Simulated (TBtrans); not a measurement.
# Conductance against thickness: layers of Pb in Ca(111), on the host's sites

Runs of layers of Pb in Ca(111), on the host's sites, by LDA in SIESTA and TBtrans, SZP basis; each point is a run of its own. The atoms stand where they were built, without relaxation. Spin–orbit coupling is left out, which changes the bands of Pb strongly. Both spins are treated alike.

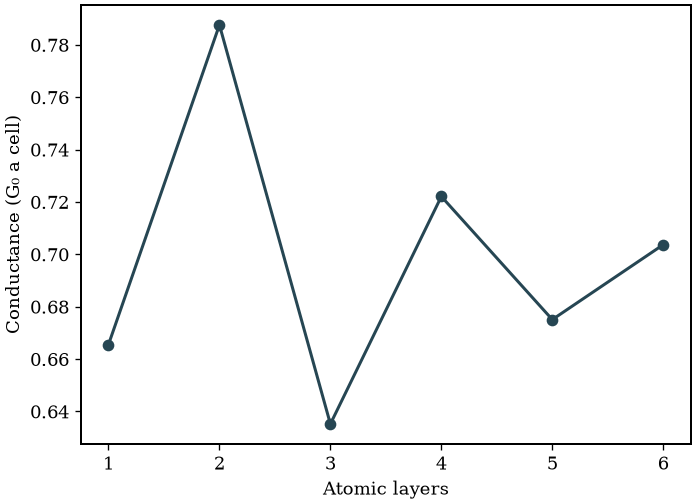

With one layer the conductance is 0.666 G₀ a cell, with six it is 0.704. It rises and falls from point to point rather than steadily; interference in the film and the limited mesh of k-points can both do that. In the plane the film is squeezed or stretched to the host's lattice.

Unless a measurement is named, the values are calculated.

Wall times in the study that this comes from, which may hold more runs than are used here (TBtrans, transmission, LDA, k-mesh 8×8×2, basis SZP, transverse mesh 14×14), all on 2 MPI ranks of Arm Neoverse V1, shared host:

| formula | atoms | wall time |
| --- | --- | --- |
| Ca14Pb | 15 | 8.3 s |
| Ca13Pb2 | 15 | 8.8 s |
| Ca4Pb | 15 | 9.4 s |
| Ca7Pb2 | 18 | 10 s |
| Ca13Pb5 | 18 | 11 s |
| Ca2Pb | 18 | 11 s |

Each time is that of one step. Some steps read the files of earlier runs, which need not all be listed here.
